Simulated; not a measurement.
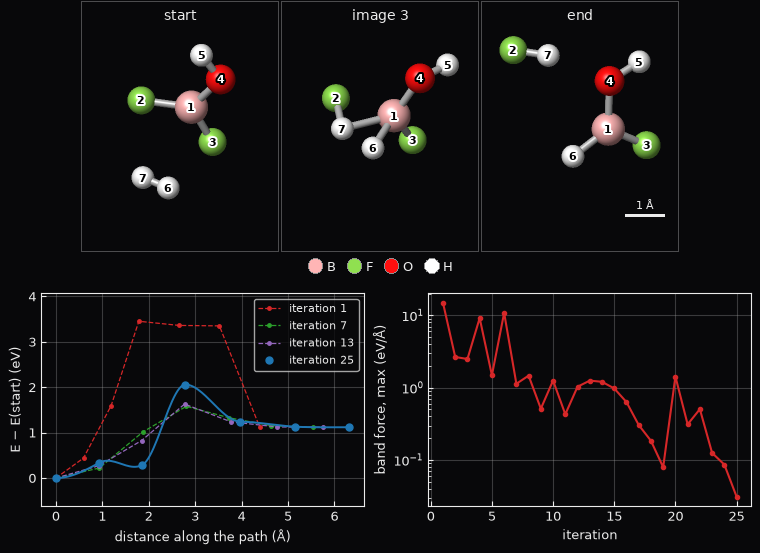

A search for the minimum-energy path of BH3OF2, made up of BHOF$_{2}$ and H$_{2}$ by the nudged elastic band. Images are numbered from 0 (start) to 6 (end). The plot follows the band through its iterations. Style: ball-and-stick. Shown from a free direction.

Level of theory: RKS PBE0-D4/def2-SVP. Settings: 5 movable images; climbing image; force threshold 0.05 eV/Å; iteration limit 60; starting path through a guess of the saddle point.

Judge this run.

The run is converged, with reservations. The band converged in 25 iterations. The largest component of the band force went from 15 to 0.031 eV/Å. The climbing image converged on the top of the path. Its vibrational analysis gives one imaginary mode (1148i cm⁻¹), as a transition state must have. The first iteration put the highest image at 3.45 eV. The highest point, image 3, lies 2.06 eV above the start and 0.94 eV above the end; the end is at +1.12 eV relative to the start.

Limits of the set-up: the start holds two separate molecules, 2.7 Å apart at their closest, whose relative position is a soft coordinate.

Cost: 4.2 min on 1 thread of Arm Neoverse V1, with other jobs on the host, peak memory 0.13 GiB.
